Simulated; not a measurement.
# RuN: response to strain

RuN is deformed so: z strained by +1.5 % at fixed volume. What stress and forces result, by LAPW, PAW and all-electron datasets made for the crystal?

Program: an electronic-structure code. Level of theory: DFT PBE, scalar-relativistic. These are calculated values, not measurements.

1 further run of the same task is left out (set aside as unsound or not needed).

**1. The system as given**

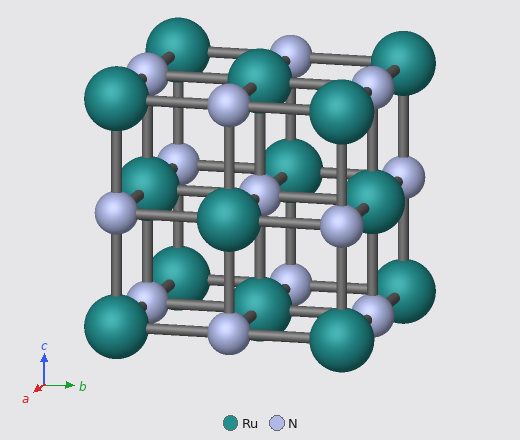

Start, viewed slightly off an axis; ruthenium teal, nitrogen light blue. Atoms on the faces are drawn again on the opposite ones. The cell drawn here is the conventional one.

Coordinates:

```
CELL_PARAMETERS angstrom
0.00000 2.15263 2.15263
2.15263 0.00000 2.15263
2.15263 2.15263 0.00000
ATOMIC_POSITIONS crystal
Ru 0.00000 0.00000 0.00000
N 0.50000 0.50000 0.50000
```

Atoms are numbered in the order of the input: Ru1, N2.

**2. The deformed structure**

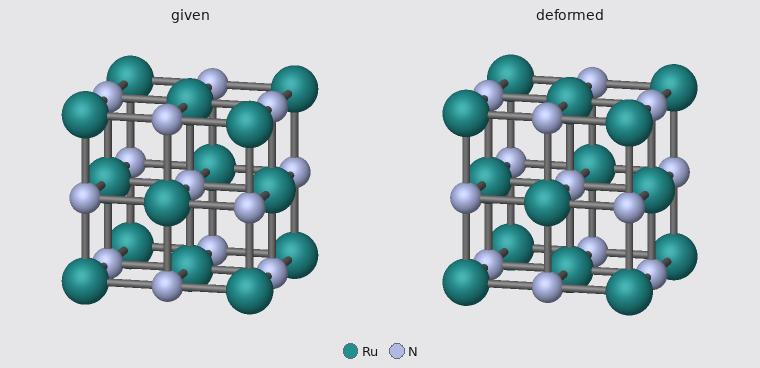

Given and deformed, at one scale.

Space group Fm-3m before, I4/mmm after.

**3. Full-potential LAPW**

input.yaml

```yaml
crystal:
  lattice:
    - [0.0, 2.1366606905, 2.1849153886]
    - [2.1366606905, 0.0, 2.1849153886]
    - [2.1366606905, 2.1366606905, 0.0]
  atoms:
    - { symbol: Ru, position: [0.0, 0.0, 0.0] }
    - { symbol: "N", position: [0.5, 0.5, 0.5] }
kpoints:
  mp_grid: { grid: [14, 14, 14] }
scf:
  occupations: { method: fermi_dirac, width: 0.08 }
hamiltonian:
  xc: pbe
  pseudopotentials: { kind: all_electron, lapw: { basis_error: 0.0005 } }
output:
  forces: true
  stress: true
  eigenvalues: true
```

The program printed, shortened:

```text
LAPW: plane waves up to 9.955 Å⁻¹, error target 5.0e-4 eV per atom; small_component_spin mean_spin; N in spheres of 0.947 Å, 7 of its electrons in bands, Dirac shells []; Ru in spheres of 1.190 Å, 34 of its electrons in bands, Dirac shells []
[...]
Pseudopotentials: kind: all_electron
Pseudopotential: Ru, LAPW, valence charge 34, Koelling and Harmon's equation, gaussian nucleus
Pseudopotential: N, LAPW, valence charge 7, Koelling and Harmon's equation, gaussian nucleus
Functional definition: PBE
[...]
Crystal: 2 atoms, lattice volume = 19.950 Å³
Basis set: ecut = 377.54367858613045 eV, 331 PW (Γ), exchange–correlation at level 2
Bands: 25, of which v1, the nominal top of the filled ones, is band 21 counted from 1 (20 counted from 0)
Symmetry: 16 space group operations
Space group: I4/mmm (ITA 139), of the structure as read, at distance tolerance 2.7e-5 Å
k-points: 244 of 2744
[...]
SCF iter   1: F=—  HF=-124785.806267 eV  |F-HF|=—  |Δ(HF+E_count)|=         —  Δρ=1.62e-1  dr2=6.08e0  ethr=1.48e-2  ⟨swp⟩=2.0  Hψ=38497  notcnv=0
[...]
the basis was enlarged: its passes take 765.7 KiB over the memory plan, 1 of 1 planned eigensolver slots
[...]
SCF iter  11: F=-124783.503471 eV  HF=-124783.503471 eV  |F-HF|=4.93e-9  |Δ(HF+E_count)|=   1.82e-8  Δρ=4.96e-6  dr2=3.89e-9  ethr=2.34e-10  ⟨swp⟩=2.0  Hψ=18165  notcnv=0
[...]
SCF converged after 11 iterations
Free energy (F): -124783.503471 eV
[...]
E sigma→0 (E₀):  -124783.467591 eV
Entropy (-TS):   -0.071759 eV (-35.880 meV/atom)
Fermi energy:    21.786034 eV
[...]
--- Forces (eV/Å), atoms counted from 1 ---
  atom   1  Ru     0.00000000     0.00000000     0.00000000
  atom   2  N      0.00000000     0.00000000    -0.00000000
[...]
--- Stress (GPa, compression-positive) ---
        0.520594       0.000000       0.000000
        0.000000       0.520594       0.000000
        0.000000       0.000000      -0.525645
  P = ⅓ Tr σ = 0.1718 GPa (1.718 kbar)
--- Band table (eV; the first three rows and the last of 244) ---
  k-point 0: bands = ["-530.4037", "-422.1879", "-422.1879", "-422.1450", "-356.5305", "-248.2922", "-248.2550", "-248.2135", "-248.1806", "-248.1806", "-51.5654", "-21.4679", "-21.4679", "-21.3873", "4.2893", "18.5148", "18.7693", "18.7693", "19.2369", "19.2471", "19.2471", "19.6566", [...]
[...]
```

Wall time 56 s (1 thread, shared host).

In short: pressure 0.17 GPa; no gap.

**4. PAW with frozen cores**

input.yaml, as its differences from that of step 3:

```diff
@@ -14,3 +14,3 @@
   xc: pbe
-  pseudopotentials: { kind: all_electron, lapw: { basis_error: 0.0005 } }
+  pseudopotentials: { kind: paw }
 output:
@@ -19 +19,2 @@
   eigenvalues: true
+  efg: { contact_densities: true }
```

The program printed, shortened:

```text
Ru: output.efg is read without spin–orbit coupling, which moves field gradients at and beside such atoms by some per cent and up to a factor of two; PAW files take it under magnetization.noncollinear and magnetization.spin_orbit
[...]
Pseudopotentials: kind: paw
Pseudopotential: Ru, paw, valence charge 16, recommended cutoff 420 eV (normal)
Pseudopotential: N, paw, valence charge 5, recommended cutoff 420 eV (normal)
Functional definition: PBE
[...]
Crystal: 2 atoms, lattice volume = 19.950 Å³
Basis set: ecut = 420 eV, 395 PW (Γ), exchange–correlation on 48×48×48 points (8 copies of the dense FFT grid, shifted against one another)
Bands: 15, of which v1, the nominal top of the filled ones, is band 11 counted from 1 (10 counted from 0)
Symmetry: 16 space group operations
Space group: I4/mmm (ITA 139), of the structure as read, at distance tolerance 2.7e-5 Å
k-points: 244 of 2744
[...]
--- Forces (eV/Å), atoms counted from 1 ---
  atom   1  Ru    -0.00000000     0.00000000    -0.00000000
  atom   2  N      0.00000000     0.00000000    -0.00000000
[...]
--- Stress (GPa, compression-positive) ---
        0.609945       0.000000       0.000000
        0.000000       0.609945       0.000000
        0.000000       0.000000      -0.495885
  P = ⅓ Tr σ = 0.2413 GPa (2.413 kbar)
--- PAW observables at the nuclei: V_zz in 10²¹ V/m², potentials from the cell's mean, atoms counted from 1 ---
  atom   1  Ru V_zz =    +0.064068   η = 0.0000   by run symmetry: allowed
            electrostatic potential = -6801.260439 V   contact ρ = 719451.484345 e/Å³
  atom   2  N  V_zz =    +0.877043   η = 0.0000   by run symmetry: allowed
            electrostatic potential = -525.265423 V   contact ρ = 1415.318893 e/Å³
--- Band table (eV; the first three rows and the last of 244) ---
  k-point 0: bands = ["-53.1460", "-23.0509", "-23.0509", "-22.9679", "2.7050", "16.9339", "17.1888", "17.1888", "17.6567", "17.6676", "17.6676", "18.0785", "18.1914", "24.2929", "32.6044"]
[...]
```

Run time: 4.1 s. Hardware: 1 thread, shared host.

Read from it: pressure 0.24 GPa; no gap; Vzz Ru1 0.06 (η = 0.00), N2 0.88 (η = 0.00) (10²¹ V/m²).

**5. Datasets made for this crystal**

input.yaml, as its differences from that of step 4:

```diff
@@ -14,3 +14,3 @@
   xc: pbe
-  pseudopotentials: { kind: paw }
+  pseudopotentials: { kind: all_electron, datasets: crystal }
 output:
```

The program printed, shortened:

```text
[...]
Ru: output.efg is read without spin–orbit coupling, which moves field gradients at and beside such atoms by some per cent and up to a factor of two; PAW files take it under magnetization.noncollinear and magnetization.spin_orbit
[...]
Pseudopotentials: kind: all_electron
Pseudopotential: Ru, paw, valence charge 16, recommended cutoff 400 eV (normal), Koelling and Harmon's equation, gaussian nucleus
Pseudopotential: N, paw, valence charge 5, recommended cutoff 400 eV (normal), Koelling and Harmon's equation, gaussian nucleus
Functional definition: PBE
[...]
Crystal: 2 atoms, lattice volume = 19.950 Å³
Basis set: ecut = 400 eV, 339 PW (Γ), exchange–correlation on 40×40×40 points (8 copies of the dense FFT grid, shifted against one another)
Bands: 15, of which v1, the nominal top of the filled ones, is band 11 counted from 1 (10 counted from 0)
Symmetry: 16 space group operations
[...]
--- Forces (eV/Å), atoms counted from 1 ---
  atom   1  Ru    -0.00000000    -0.00000000     0.00000000
  atom   2  N      0.00000000     0.00000000     0.00000000
[...]
--- Stress (GPa, compression-positive) ---
        0.522259       0.000000       0.000000
        0.000000       0.522259       0.000000
        0.000000       0.000000      -0.520671
  P = ⅓ Tr σ = 0.1746 GPa (1.746 kbar)
--- PAW observables at the nuclei: V_zz in 10²¹ V/m², potentials from the cell's mean, atoms counted from 1 ---
  atom   1  Ru V_zz =    +0.151520   η = 0.0000   by run symmetry: allowed
            electrostatic potential = -6801.330430 V   contact ρ = 719486.773660 e/Å³
  atom   2  N  V_zz =    +0.886649   η = 0.0000   by run symmetry: allowed
            electrostatic potential = -525.327555 V   contact ρ = 1415.582678 e/Å³
--- Band table (eV; the first three rows and the last of 244) ---
  k-point 0: bands = ["-51.5655", "-21.4680", "-21.4680", "-21.3874", "4.2893", "18.5148", "18.7692", "18.7692", "19.2369", "19.2472", "19.2472", "19.6564", "19.7701", "25.8882"]
[...]
```

Run time: 16 s. Hardware: 1 thread, shared host.

In short: pressure 0.17 GPa; no gap; Vzz Ru1 0.15 (η = 0.00), N2 0.89 (η = 0.00) (10²¹ V/m²).

**6. Stress and forces compared**

Stress (GPa, compression positive):

```
          method    xx    yy     zz    yz    xz    xy
            LAPW  0.52  0.52  -0.53  0.00  0.00  0.00
             PAW  0.61  0.61  -0.50  0.00  0.00  0.00
crystal datasets  0.52  0.52  -0.52  0.00  0.00  0.00
```

| method | pressure (GPa) | Vzz Ru1 (10²¹ V/m²) | Vzz N2 (10²¹ V/m²) | SCF cycles, all passes | time |
| --- | --- | --- | --- | --- | --- |
| LAPW | 0.17 | – | – | 11 | 56 s |
| PAW | 0.24 | 0.06 | 0.88 | 6 | 4.1 s |
| crystal datasets | 0.17 | 0.15 | 0.89 | 9 | 16 s |

**7. What came out**

```
                                 quantity                                           value
                                 pressure  LAPW 0.17, PAW 0.24, crystal datasets 0.17 GPa
largest shear or deviatoric stress (LAPW)                                        0.70 GPa
```

**Reading.** The largest part of the stress beyond the pressure is 0.70 GPa in size, in the zz component; the atoms are carried along and not relaxed. No run of the undeformed cell stands beside it, so the pressure holds what the given cell had before the change. PAW: stress within 0.09 GPa of LAPW. Crystal datasets: stress within 0.01 GPa of LAPW. RuN has an odd count of electrons, so a run without spin can force a false metal and spoil its energy.
